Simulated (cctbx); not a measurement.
# Bonding in the diffraction of AlN

AlN in the cubic space group Fm3̄m, with a = 4.079 Å. Static structure factors of the conventional cell, from a density by PBE in GPAW (a 550 eV cutoff and 8 × 8 × 8 k-points), are set against those of free spherical atoms at the same places. The cell and the atoms were relaxed with PBE first. The right panel gives the relative changes of the structure factors for X-rays and for electrons, without the weakest reflections.

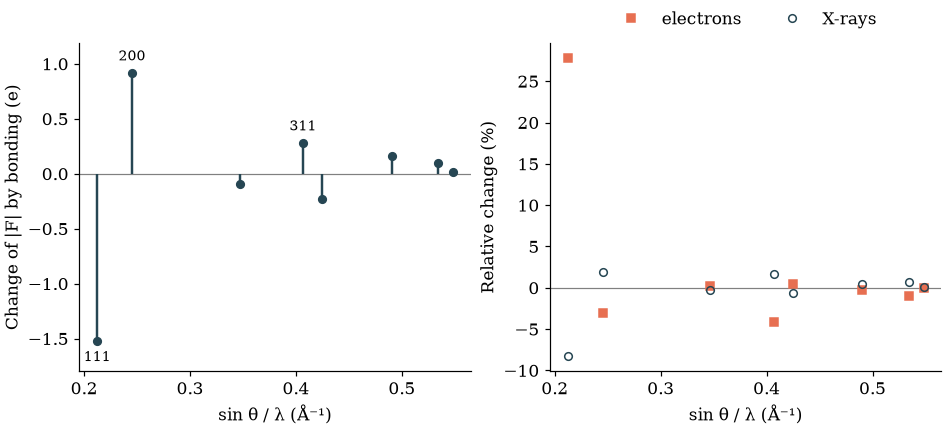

Among the reflections shown the largest change is on 111: |F| goes from 18.50 to 16.97 e, a change of −8.2 %. Past 0.35 Å⁻¹ no reflection shown changes by more than 0.29 e. Bonding rearranges the outer electrons, which are spread out and therefore scatter to small angles alone. Electrons feel the nuclei and the electrons together, and at low angles the two nearly cancel, so the same change of density weighs more: for electrons the structure factor of 111 changes by 27.8 %, for X-rays by −8.2 %.

| reflection | d (Å) | free atoms (e) | crystal (e) | change (e) |
| --- | --- | --- | --- | --- |
| 111 | 2.355 | 18.50 | 16.97 | −1.526 |
| 200 | 2.039 | 49.60 | 50.51 | 0.918 |
| 220 | 1.442 | 40.44 | 40.35 | −0.096 |
| 311 | 1.230 | 17.23 | 17.51 | 0.281 |
| 222 | 1.177 | 34.96 | 34.73 | −0.229 |
| 400 | 1.020 | 31.03 | 31.19 | 0.160 |
| 331 | 0.936 | 13.91 | 14.01 | 0.096 |
| 420 | 0.912 | 28.01 | 28.02 | 0.012 |

AlN normally takes another structure (P6₃mc).

Values given without a source come from calculations.

Wall times in the study that this comes from, which may hold more runs than are used here (AlN), on shared hosts:

| program | run | level | atoms | k-mesh | cutoff | hardware | wall time |
| --- | --- | --- | --- | --- | --- | --- | --- |
| GPAW | SCF and density | PBE | 2 | 8×8×8 | 550 eV | 4 MPI ranks of Arm Neoverse V1 | 4.2 s |
| cctbx | structure factors | – | – | – | – | 1 thread of Arm Neoverse V1 | 0.28 s |

Each time is that of one step. Some steps read the files of earlier runs, which need not all be listed here.
